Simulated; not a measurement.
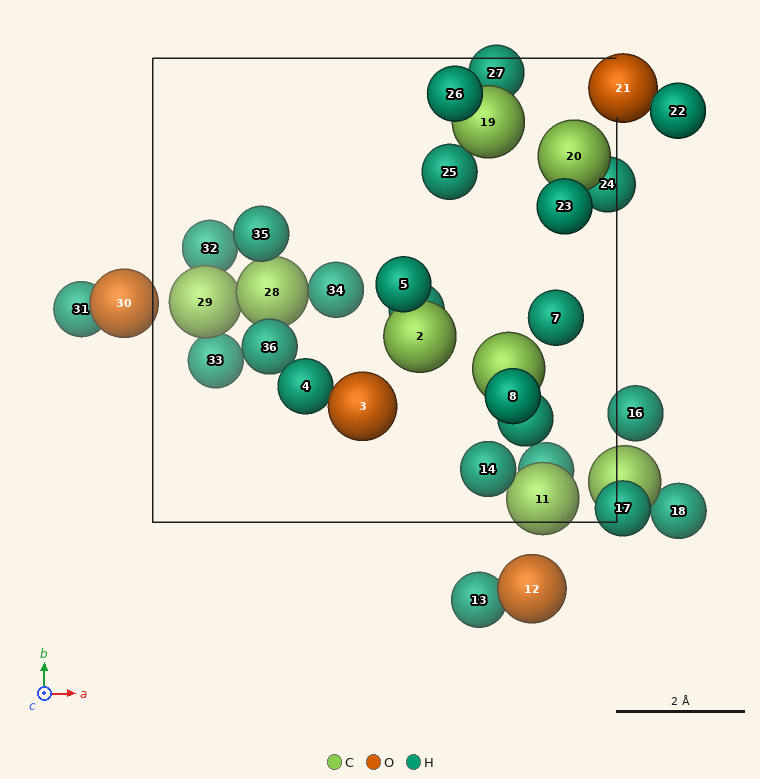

Figure 1. The input geometry (spheres-only view of the cell of the calculation, along the c axis; atoms are numbered from 1 in the order of the input).

C$_{2}$H$_{6}$O: molecular dynamics (part 1 of 3)

The run: molecular dynamics of C$_{2}$H$_{6}$O (disordered cell, 36 atoms in the cell). Method and program: DFT PBE-D3(BJ), scalar-relativistic, plane waves, PAW, no spin polarisation.

It belongs to a series of runs on one base structure; here: dynamics from the start. Figures and captions count atoms from 1; the log counts them from 0 in places.

### Input file
```yaml
accuracy: low
crystal:
  lattice:
    - [7.293633, 0.0, 0.0]
    - [0.0, 7.293633, 0.0]
    - [0.0, 0.0, 7.293633]
  atoms:
    - { symbol: C, position: [0.76691094, 0.33177658, 0.86133744] }
    - { symbol: C, position: [0.57550295, 0.40109614, 0.82265889] }
    - { symbol: O, position: [0.45191554, 0.25015255, 0.8435457] }
    - { symbol: H, position: [0.32890218, 0.29325979, 0.8172395] }
    - { symbol: H, position: [0.54013952, 0.51314862, 0.91819203] }
    - { symbol: H, position: [0.56867623, 0.45729573, 0.68241374] }
    - { symbol: H, position: [0.86864523, 0.44104735, 0.84709722] }
    - { symbol: H, position: [0.77572776, 0.27212429, 0.99899998] }
    - { symbol: H, position: [0.80286875, 0.22381997, 0.76483094] }
    - { symbol: C, position: [1.01688164, 0.08745283, 0.5265742] }
    - { symbol: C, position: [0.84040761, 0.05141456, 0.42261207] }
    - { symbol: O, position: [0.81706112, -0.14294942, 0.41071547] }
    - { symbol: H, position: [0.70301194, -0.16688995, 0.34659058] }
    - { symbol: H, position: [0.72263508, 0.11514621, 0.49408741] }
    - { symbol: H, position: [0.84760181, 0.11251714, 0.28500853] }
    - { symbol: H, position: [1.04025845, 0.23506453, 0.53946883] }
    - { symbol: H, position: [1.01289978, 0.03009492, 0.66511702] }
    - { symbol: H, position: [1.13311891, 0.02469912, 0.45517849] }
    - { symbol: C, position: [0.72309891, 0.86326657, 0.82896163] }
    - { symbol: C, position: [0.90815836, 0.78955596, 0.88614767] }
    - { symbol: O, position: [1.0133382, 0.93608015, 0.96392441] }
    - { symbol: H, position: [1.13171618, 0.8872729, 1.00100813] }
    - { symbol: H, position: [0.8874758, 0.68107489, 0.98869346] }
    - { symbol: H, position: [0.98042777, 0.72841733, 0.7676734] }
    - { symbol: H, position: [0.63947237, 0.75555774, 0.76686935] }
    - { symbol: H, position: [0.65096706, 0.92396319, 0.94548687] }
    - { symbol: H, position: [0.74045948, 0.96921612, 0.72576549] }
    - { symbol: C, position: [0.25767538, 0.49586362, 0.31704652] }
    - { symbol: C, position: [0.11326625, 0.47539254, 0.16968526] }
    - { symbol: O, position: [-0.06209608, 0.47221066, 0.2563339] }
    - { symbol: H, position: [-0.15417061, 0.45962792, 0.16112664] }
    - { symbol: H, position: [0.12291399, 0.59174314, 0.07382625] }
    - { symbol: H, position: [0.13553464, 0.34918098, 0.0894379] }
    - { symbol: H, position: [0.394722, 0.50126766, 0.2559371] }
    - { symbol: H, position: [0.23351585, 0.62206132, 0.39512455] }
    - { symbol: H, position: [0.2516922, 0.37893065, 0.41088674] }
basis:
  ecutwfc: 420.0
kpoints:
  mp_grid: { grid: [1, 1, 1] }
hamiltonian:
  xc: pbe
  dispersion: d3bj
scf:
  occupations: { method: fermi_dirac, width: 0.05 }
  lower_state_search: "off"
md:
  timestep: 0.75
  n_steps: 280
  ensemble: nvt_langevin
  temperature: 400.0
  initial_velocities: maxwell_boltzmann
  seed: 159749
  friction: 0.02
```

Run on 1 thread of Arm Neoverse V1, 24 GiB of memory available, shared host.

Command:
```bash
dft run input.yaml --threads 1 --pin off --max-ram 3072MiB --backend cpu --events-out ev --progress --plain --runs-dir out
```

### What the program printed
```
Warning: md: disabling space-group detection — thermal motion breaks the input geometry's symmetry, so no spatial operation reduces the k-mesh or symmetrises the density; time reversal is kept, so that k and −k are solved as one point where they differ and the mesh holds both, and exact exchange and, on two spinor components, a DFT+U term hold to it where the run has them: on two components no moment then forms, and a state that bears one, which a typed moment (crystal.atoms[].spin; refused beside efield: under a hybrid functional) reaches, can lie lower, under hf by electronvolts; crystal.symmetry.detect: false (a key that needs symmetry detection or time reversal refuses this as the deck is read) with time_reversal: false beside it drops time reversal too
Engine: dft, aarch64-unknown-linux-gnu
Pseudopotentials: kind: paw
Pseudopotential: C, paw, valence charge 4, recommended cutoff 420 eV (normal), C.paw
Pseudopotential: O, paw, valence charge 6, recommended cutoff 420 eV (normal), O.paw
Pseudopotential: H, paw, valence charge 1, recommended cutoff 420 eV (normal), H.paw
Functional definition: PBE
  parameter kappa = 0.804
  parameter beta = 0.06672455060314922
  exchange = pbe_x(kappa = kappa, mu = beta*pi^2/3)
  correlation = pbe_c(beta = beta)
Crystal: 36 atoms, lattice volume = 388.000 Å³
Basis set: ecut = 420 eV, 7521 PW (Γ), exchange–correlation on 100×100×100 points (8 copies of the dense FFT grid, shifted against one another)
Bands: 76, of which v1, the nominal top of the filled ones, is band 40 counted from 1 (39 counted from 0)
Symmetry: 1 space group operations
k-points: 1
Non-local potential: C, projectors of the file, l = 0: 2, l = 1: 2, l = 2: 1
Non-local potential: O, projectors of the file, l = 0: 2, l = 1: 2, l = 2: 1
Non-local potential: H, projectors of the file, l = 0: 2, l = 1: 1
PAW form: soft (Blöchl's): semilocal exchange-correlation on the pseudo side does not see the compensation charge
PAW one-centre angular grid: C, 110 points (default); XC on 64 Gauss nodes
PAW one-centre angular grid: O, 110 points (default); XC on 64 Gauss nodes
PAW one-centre angular grid: H, 110 points (default); XC on 64 Gauss nodes
Initial density: superposition of atomic densities (neutral atoms: chi_scale 0, normalization atom), corrected by the library's trained network
Initial wavefunctions: pseudopotential atomic-orbital guess
Functional: x = pbe(κ = 0.804, μ = 0.2195149727645171), c = pbe(β = 0.06672455060314922)
SCF iter   1: F=—  HF=-4661.917992 eV  |F-HF|=—  |Δ(HF+E_count)|=         —  Δρ=3.95e-3  dr2=9.44e-2  ethr=1.77e-3  ⟨swp⟩=6.0  Hψ=357  notcnv=0  defer=7
preconditioner: auto → Resta (q_TF=auto, 2.097 Å⁻¹)  ε∞=2.1  [insulator: Δε(μ)=4.520 eV  Ē_g=16.000 eV  σ=0.050 eV  W_gap=1.00  n_scr=56 (ndim 8)  ℏωp=16.9 eV  f_vac=0.299  D(μ)=0.00/eV (n_scr^D=0)  ε∞_Penn≈2.1]
SCF iter   2: F=—  HF=-4661.906642 eV  |F-HF|=—  |Δ(HF+E_count)|=   1.13e-2  Δρ=2.07e-3  dr2=1.91e-2  ethr=1.18e-4  ⟨swp⟩=3.0  Hψ=133  notcnv=0  defer=31
SCF iter   3: F=—  HF=-4661.908757 eV  |F-HF|=—  |Δ(HF+E_count)|=   2.11e-3  Δρ=9.38e-4  dr2=5.13e-3  ethr=2.39e-5  ⟨swp⟩=2.0  Hψ=78  notcnv=0  defer=31
SCF iter   4: F=—  HF=-4661.908713 eV  |F-HF|=—  |Δ(HF+E_count)|=   4.43e-5  Δρ=3.25e-4  dr2=5.11e-4  ethr=6.41e-6  ⟨swp⟩=2.0  Hψ=88  notcnv=0  defer=31
SCF iter   5: F=—  HF=-4661.908676 eV  |F-HF|=—  |Δ(HF+E_count)|=   3.62e-5  Δρ=1.06e-4  dr2=4.53e-5  ethr=6.39e-7  ⟨swp⟩=2.0  Hψ=88  notcnv=0  defer=31
SCF iter   6: F=—  HF=-4661.908672 eV  |F-HF|=—  |Δ(HF+E_count)|=   4.25e-6  Δρ=2.48e-5  dr2=2.38e-6  ethr=5.66e-8  ⟨swp⟩=3.0  Hψ=108  notcnv=0  defer=31
SCF iter   7: F=—  HF=-4661.908677 eV  |F-HF|=—  |Δ(HF+E_count)|=   4.78e-6  Δρ=1.19e-5  dr2=4.77e-7  ethr=2.98e-9  ⟨swp⟩=2.0  Hψ=112  notcnv=0  defer=31
SCF iter   8: F=—  HF=-4661.908677 eV  |F-HF|=—  |Δ(HF+E_count)|=   1.90e-7  Δρ=4.77e-6  dr2=7.14e-8  ethr=5.97e-10  ⟨swp⟩=2.0  Hψ=84  notcnv=0  defer=31
SCF iter   9: F=-4661.908677 eV  HF=-4661.908677 eV  |F-HF|=3.91e-9  |Δ(HF+E_count)|=   2.47e-8  Δρ=1.17e-6  dr2=5.61e-9  ethr=4.50e-11  ⟨swp⟩=5.0  Hψ=191  notcnv=0
SCF 1 converged in 9 iterations: F = -4661.908677 eV  dr2 = 5.61e-9
  greatest PAW one-centre occupation: 0.866 electrons in one spin orbital (limit 2), on the O atom at site 11 (counted from 0), in its partial waves of l = 0
md step     0: t =     0.00 fs  T =   388.9 K  F+E_penalty+E_count = -4661.90867667 eV  E_kin = 1.809640 eV  (9 SCF iters)
Initial density: handed on by an earlier stage of this run
Initial wavefunctions: those handed on with the density
iter 1 solved again at ethr=7.75e-5 eV; its pass at ethr=3.10e-3 eV (dr2=6.20e-2 eV) is discarded
SCF iter   1: F=—  HF=-4661.804646 eV  |F-HF|=—  |Δ(HF+E_count)|=         —  Δρ=5.43e-3  dr2=6.39e-2  ethr=7.75e-5  ⟨swp⟩=3.0  Hψ=367  notcnv=0
preconditioner: auto → Resta (q_TF=auto, 2.097 Å⁻¹)  ε∞=2.1  [insulator: Δε(μ)=4.366 eV  Ē_g=16.010 eV  σ=0.050 eV  W_gap=1.00  n_scr=56 (ndim 8)  ℏωp=16.9 eV  f_vac=0.311  D(μ)=0.00/eV (n_scr^D=0)  ε∞_Penn≈2.1]
SCF iter   2: F=—  HF=-4661.790184 eV  |F-HF|=—  |Δ(HF+E_count)|=   1.45e-2  Δρ=2.39e-3  dr2=8.90e-3  ethr=7.75e-5  ⟨swp⟩=2.0  Hψ=126  notcnv=0
SCF iter   3: F=—  HF=-4661.789468 eV  |F-HF|=—  |Δ(HF+E_count)|=   7.16e-4  Δρ=6.03e-4  dr2=6.62e-4  ethr=1.11e-5  ⟨swp⟩=2.0  Hψ=104  notcnv=0
SCF iter   4: F=—  HF=-4661.789434 eV  |F-HF|=—  |Δ(HF+E_count)|=   3.40e-5  Δρ=2.11e-4  dr2=1.17e-4  ethr=8.28e-7  ⟨swp⟩=2.0  Hψ=114  notcnv=0
SCF iter   5: F=—  HF=-4661.789407 eV  |F-HF|=—  |Δ(HF+E_count)|=   2.76e-5  Δρ=4.88e-5  dr2=7.28e-6  ethr=1.47e-7  ⟨swp⟩=2.0  Hψ=113  notcnv=0
SCF iter   6: F=—  HF=-4661.789452 eV  |F-HF|=—  |Δ(HF+E_count)|=   4.50e-5  Δρ=1.06e-5  dr2=5.44e-7  ethr=9.10e-9  ⟨swp⟩=2.0  Hψ=113  notcnv=0
SCF iter   7: F=—  HF=-4661.789452 eV  |F-HF|=—  |Δ(HF+E_count)|=   2.68e-7  Δρ=5.19e-6  dr2=9.86e-8  ethr=6.80e-10  ⟨swp⟩=2.0  Hψ=109  notcnv=0
SCF iter   8: F=-4661.789452 eV  HF=-4661.789452 eV  |F-HF|=5.14e-9  |Δ(HF+E_count)|=   6.46e-9  Δρ=1.77e-6  dr2=9.57e-9  ethr=4.50e-11  ⟨swp⟩=5.0  Hψ=193  notcnv=0
SCF 2 converged in 8 iterations: F = -4661.789452 eV  dr2 = 9.57e-9
md step     1: t =     0.75 fs  T =   354.3 K  F+E_penalty+E_count = -4661.78945200 eV  E_kin = 1.648758 eV  (8 SCF iters, 3 dispersion substeps)
[... from here on the SCF iterations and repeated set-up lines of each step are left out, up to the last step ...]
md step     2: t =     1.50 fs  T =   283.0 K  F+E_penalty+E_count = -4661.52246370 eV  E_kin = 1.317013 eV  (8 SCF iters, 3 dispersion substeps)
md step     3: t =     2.25 fs  T =   232.4 K  F+E_penalty+E_count = -4661.28498822 eV  E_kin = 1.081520 eV  (8 SCF iters, 3 dispersion substeps)
md step     4: t =     3.00 fs  T =   210.3 K  F+E_penalty+E_count = -4661.21829680 eV  E_kin = 0.978760 eV  (8 SCF iters, 3 dispersion substeps)
md step     5: t =     3.75 fs  T =   246.9 K  F+E_penalty+E_count = -4661.28914711 eV  E_kin = 1.148903 eV  (6 SCF iters, 3 dispersion substeps)
md step     6: t =     4.50 fs  T =   258.7 K  F+E_penalty+E_count = -4661.32626099 eV  E_kin = 1.203598 eV  (7 SCF iters, 3 dispersion substeps)
md step     7: t =     5.25 fs  T =   251.3 K  F+E_penalty+E_count = -4661.23010472 eV  E_kin = 1.169574 eV  (7 SCF iters, 3 dispersion substeps)
md step     8: t =     6.00 fs  T =   217.6 K  F+E_penalty+E_count = -4661.03799598 eV  E_kin = 1.012795 eV  (7 SCF iters, 3 dispersion substeps)
md step     9: t =     6.75 fs  T =   166.7 K  F+E_penalty+E_count = -4660.85539969 eV  E_kin = 0.775676 eV  (6 SCF iters, 3 dispersion substeps)
md step    10: t =     7.50 fs  T =   154.7 K  F+E_penalty+E_count = -4660.77694953 eV  E_kin = 0.719748 eV  (8 SCF iters, 3 dispersion substeps)
md step    11: t =     8.25 fs  T =   174.5 K  F+E_penalty+E_count = -4660.83524680 eV  E_kin = 0.811940 eV  (6 SCF iters, 3 dispersion substeps)
md step    12: t =     9.00 fs  T =   218.4 K  F+E_penalty+E_count = -4660.98914594 eV  E_kin = 1.016210 eV  (6 SCF iters, 3 dispersion substeps)
md step    13: t =     9.75 fs  T =   250.7 K  F+E_penalty+E_count = -4661.16402212 eV  E_kin = 1.166652 eV  (6 SCF iters, 3 dispersion substeps)
md step    14: t =    10.50 fs  T =   280.3 K  F+E_penalty+E_count = -4661.27463164 eV  E_kin = 1.304326 eV  (6 SCF iters, 3 dispersion substeps)
md step    15: t =    11.25 fs  T =   289.4 K  F+E_penalty+E_count = -4661.25682406 eV  E_kin = 1.346511 eV  (6 SCF iters, 3 dispersion substeps)
md step    16: t =    12.00 fs  T =   253.6 K  F+E_penalty+E_count = -4661.12977190 eV  E_kin = 1.179912 eV  (6 SCF iters, 3 dispersion substeps)
md step    17: t =    12.75 fs  T =   248.5 K  F+E_penalty+E_count = -4660.99887699 eV  E_kin = 1.156225 eV  (6 SCF iters, 3 dispersion substeps)
md step    18: t =    13.50 fs  T =   225.3 K  F+E_penalty+E_count = -4660.95254094 eV  E_kin = 1.048179 eV  (7 SCF iters, 3 dispersion substeps)
md step    19: t =    14.25 fs  T =   270.4 K  F+E_penalty+E_count = -4661.01970177 eV  E_kin = 1.258417 eV  (6 SCF iters, 3 dispersion substeps)
md step    20: t =    15.00 fs  T =   284.7 K  F+E_penalty+E_count = -4661.08996528 eV  E_kin = 1.324779 eV  (8 SCF iters, 3 dispersion substeps)
md step    21: t =    15.75 fs  T =   262.0 K  F+E_penalty+E_count = -4661.05924312 eV  E_kin = 1.219367 eV  (6 SCF iters, 3 dispersion substeps)
md step    22: t =    16.50 fs  T =   234.2 K  F+E_penalty+E_count = -4660.93791338 eV  E_kin = 1.089781 eV  (6 SCF iters, 3 dispersion substeps)
md step    23: t =    17.25 fs  T =   215.3 K  F+E_penalty+E_count = -4660.79045628 eV  E_kin = 1.001676 eV  (6 SCF iters, 3 dispersion substeps)
md step    24: t =    18.00 fs  T =   199.5 K  F+E_penalty+E_count = -4660.68816707 eV  E_kin = 0.928394 eV  (6 SCF iters, 3 dispersion substeps)
md step    25: t =    18.75 fs  T =   211.7 K  F+E_penalty+E_count = -4660.68186907 eV  E_kin = 0.984940 eV  (7 SCF iters, 3 dispersion substeps)
md step    26: t =    19.50 fs  T =   232.7 K  F+E_penalty+E_count = -4660.78427017 eV  E_kin = 1.082760 eV  (6 SCF iters, 3 dispersion substeps)
md step    27: t =    20.25 fs  T =   279.7 K  F+E_penalty+E_count = -4660.95406714 eV  E_kin = 1.301716 eV  (6 SCF iters, 3 dispersion substeps)
md step    28: t =    21.00 fs  T =   319.0 K  F+E_penalty+E_count = -4661.10652949 eV  E_kin = 1.484427 eV  (6 SCF iters, 3 dispersion substeps)
md step    29: t =    21.75 fs  T =   335.8 K  F+E_penalty+E_count = -4661.18038077 eV  E_kin = 1.562737 eV  (7 SCF iters, 3 dispersion substeps)
md step    30: t =    22.50 fs  T =   327.2 K  F+E_penalty+E_count = -4661.17755000 eV  E_kin = 1.522479 eV  (8 SCF iters, 3 dispersion substeps)
md step    31: t =    23.25 fs  T =   325.8 K  F+E_penalty+E_count = -4661.12337871 eV  E_kin = 1.516096 eV  (7 SCF iters, 3 dispersion substeps)
md step    32: t =    24.00 fs  T =   320.4 K  F+E_penalty+E_count = -4661.04797313 eV  E_kin = 1.490816 eV  (7 SCF iters, 3 dispersion substeps)
md step    33: t =    24.75 fs  T =   336.9 K  F+E_penalty+E_count = -4660.99259906 eV  E_kin = 1.567807 eV  (7 SCF iters, 3 dispersion substeps)
md step    34: t =    25.50 fs  T =   328.7 K  F+E_penalty+E_count = -4660.95417540 eV  E_kin = 1.529636 eV  (7 SCF iters, 3 dispersion substeps)
md step    35: t =    26.25 fs  T =   340.7 K  F+E_penalty+E_count = -4660.92362394 eV  E_kin = 1.585599 eV  (7 SCF iters, 3 dispersion substeps)
md step    36: t =    27.00 fs  T =   343.5 K  F+E_penalty+E_count = -4660.87066080 eV  E_kin = 1.598439 eV  (7 SCF iters, 3 dispersion substeps)
md step    37: t =    27.75 fs  T =   335.3 K  F+E_penalty+E_count = -4660.77862826 eV  E_kin = 1.560082 eV  (6 SCF iters, 3 dispersion substeps)
md step    38: t =    28.50 fs  T =   309.5 K  F+E_penalty+E_count = -4660.67375006 eV  E_kin = 1.440115 eV  (6 SCF iters, 3 dispersion substeps)
md step    39: t =    29.25 fs  T =   305.4 K  F+E_penalty+E_count = -4660.57582815 eV  E_kin = 1.421159 eV  (7 SCF iters, 3 dispersion substeps)
md step    40: t =    30.00 fs  T =   297.1 K  F+E_penalty+E_count = -4660.51298374 eV  E_kin = 1.382518 eV  (8 SCF iters, 3 dispersion substeps)
md step    41: t =    30.75 fs  T =   322.1 K  F+E_penalty+E_count = -4660.55347911 eV  E_kin = 1.498701 eV  (6 SCF iters, 3 dispersion substeps)
md step    42: t =    31.50 fs  T =   356.1 K  F+E_penalty+E_count = -4660.72005523 eV  E_kin = 1.657129 eV  (6 SCF iters, 3 dispersion substeps)
md step    43: t =    32.25 fs  T =   386.7 K  F+E_penalty+E_count = -4660.94525155 eV  E_kin = 1.799299 eV  (7 SCF iters, 3 dispersion substeps)
md step    44: t =    33.00 fs  T =   411.0 K  F+E_penalty+E_count = -4661.11193226 eV  E_kin = 1.912626 eV  (6 SCF iters, 3 dispersion substeps)
md step    45: t =    33.75 fs  T =   419.1 K  F+E_penalty+E_count = -4661.14354288 eV  E_kin = 1.950093 eV  (7 SCF iters, 3 dispersion substeps)
md step    46: t =    34.50 fs  T =   410.6 K  F+E_penalty+E_count = -4661.05885150 eV  E_kin = 1.910879 eV  (6 SCF iters, 3 dispersion substeps)
md step    47: t =    35.25 fs  T =   377.8 K  F+E_penalty+E_count = -4660.96148462 eV  E_kin = 1.758221 eV  (6 SCF iters, 3 dispersion substeps)
md step    48: t =    36.00 fs  T =   383.8 K  F+E_penalty+E_count = -4660.95396562 eV  E_kin = 1.785850 eV  (6 SCF iters, 3 dispersion substeps)
md step    49: t =    36.75 fs  T =   400.6 K  F+E_penalty+E_count = -4661.02864870 eV  E_kin = 1.863941 eV  (6 SCF iters, 3 dispersion substeps)
md step    50: t =    37.50 fs  T =   394.6 K  F+E_penalty+E_count = -4661.07178224 eV  E_kin = 1.836323 eV  (8 SCF iters, 3 dispersion substeps)
md step    51: t =    38.25 fs  T =   395.2 K  F+E_penalty+E_count = -4661.02484716 eV  E_kin = 1.838872 eV  (6 SCF iters, 3 dispersion substeps)
md step    52: t =    39.00 fs  T =   386.2 K  F+E_penalty+E_count = -4660.88754063 eV  E_kin = 1.796960 eV  (7 SCF iters, 3 dispersion substeps)
md step    53: t =    39.75 fs  T =   377.8 K  F+E_penalty+E_count = -4660.72564467 eV  E_kin = 1.758104 eV  (6 SCF iters, 3 dispersion substeps)
md step    54: t =    40.50 fs  T =   338.1 K  F+E_penalty+E_count = -4660.60465920 eV  E_kin = 1.573115 eV  (6 SCF iters, 3 dispersion substeps)
md step    55: t =    41.25 fs  T =   336.7 K  F+E_penalty+E_count = -4660.56379697 eV  E_kin = 1.566712 eV  (6 SCF iters, 3 dispersion substeps)
md step    56: t =    42.00 fs  T =   343.9 K  F+E_penalty+E_count = -4660.59497478 eV  E_kin = 1.600508 eV  (7 SCF iters, 3 dispersion substeps)
md step    57: t =    42.75 fs  T =   361.3 K  F+E_penalty+E_count = -4660.67429460 eV  E_kin = 1.681398 eV  (6 SCF iters, 3 dispersion substeps)
md step    58: t =    43.50 fs  T =   364.1 K  F+E_penalty+E_count = -4660.75317550 eV  E_kin = 1.694419 eV  (6 SCF iters, 3 dispersion substeps)
md step    59: t =    44.25 fs  T =   365.9 K  F+E_penalty+E_count = -4660.80309384 eV  E_kin = 1.702594 eV  (7 SCF iters, 3 dispersion substeps)
md step    60: t =    45.00 fs  T =   367.9 K  F+E_penalty+E_count = -4660.83857560 eV  E_kin = 1.712096 eV  (8 SCF iters, 3 dispersion substeps)
md step    61: t =    45.75 fs  T =   375.3 K  F+E_penalty+E_count = -4660.89548306 eV  E_kin = 1.746456 eV  (7 SCF iters, 3 dispersion substeps)
md step    62: t =    46.50 fs  T =   392.9 K  F+E_penalty+E_count = -4660.97724924 eV  E_kin = 1.828157 eV  (6 SCF iters, 3 dispersion substeps)
md step    63: t =    47.25 fs  T =   415.9 K  F+E_penalty+E_count = -4661.04377655 eV  E_kin = 1.935263 eV  (7 SCF iters, 3 dispersion substeps)
md step    64: t =    48.00 fs  T =   421.0 K  F+E_penalty+E_count = -4661.04776126 eV  E_kin = 1.959115 eV  (7 SCF iters, 3 dispersion substeps)
md step    65: t =    48.75 fs  T =   409.3 K  F+E_penalty+E_count = -4660.98677596 eV  E_kin = 1.904652 eV  (7 SCF iters, 3 dispersion substeps)
md step    66: t =    49.50 fs  T =   398.2 K  F+E_penalty+E_count = -4660.86906932 eV  E_kin = 1.853100 eV  (6 SCF iters, 3 dispersion substeps)
md step    67: t =    50.25 fs  T =   352.7 K  F+E_penalty+E_count = -4660.74263414 eV  E_kin = 1.641396 eV  (7 SCF iters, 3 dispersion substeps)
md step    68: t =    51.00 fs  T =   327.4 K  F+E_penalty+E_count = -4660.65385734 eV  E_kin = 1.523389 eV  (7 SCF iters, 3 dispersion substeps)
md step    69: t =    51.75 fs  T =   317.7 K  F+E_penalty+E_count = -4660.61375554 eV  E_kin = 1.478242 eV  (7 SCF iters, 3 dispersion substeps)
preconditioner: auto → Resta (q_TF=auto, 2.097 Å⁻¹)  ε∞=2.1  [insulator: Δε(μ)=4.449 eV  Ē_g=15.766 eV  σ=0.050 eV  W_gap=1.00  n_scr=56 (ndim 8)  ℏωp=16.9 eV  f_vac=0.305  D(μ)=0.00/eV (n_scr^D=0)  ε∞_Penn≈2.1]
md step    70: t =    52.50 fs  T =   321.6 K  F+E_penalty+E_count = -4660.61419311 eV  E_kin = 1.496354 eV  (8 SCF iters, 3 dispersion substeps)
```

Timing: the PBE-D3(BJ) dynamics run behind this (36 atoms in its input) needed 11 min (wall time) on one thread of Arm Neoverse V1. The machine was shared, and the program was a development build.
